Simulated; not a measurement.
# Layer-resolved density of states of C/Al(100)

The density of states of C/Al(100), projected onto the atoms of each layer (PBE, 6 × 6 k-points in the plane). Symbols along the top name the layers, the dashed line is the Fermi level. The brightest or darkest 1 % of values share one colour.

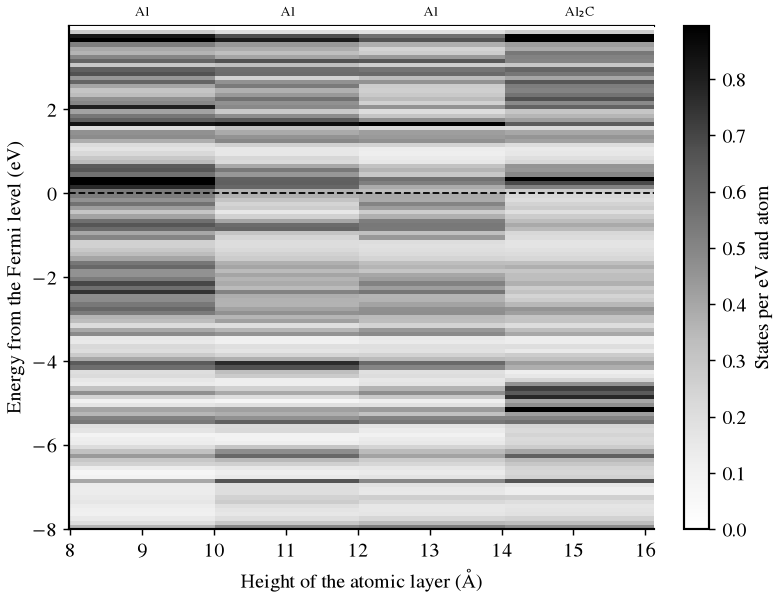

Within 1 eV of the Fermi level the Al layer at 9.0 Å has the most states, 0.55 per eV and atom, and the Al₂C layer at 15.1 Å the fewest, 0.35. There is one C atom to 16.4 Å² of surface. C sits on the upper face alone, in hollows; whether it would rather sit elsewhere isn't told here. The lower face is bare.

Unless a measurement is named, the values are calculated.

The run (relaxation of atoms and DOS, PBE, Al8C, 18 atoms, k-mesh 6×6×1, cutoff 420 eV) took 70 s on 2 threads of Arm Neoverse V2, shared host.
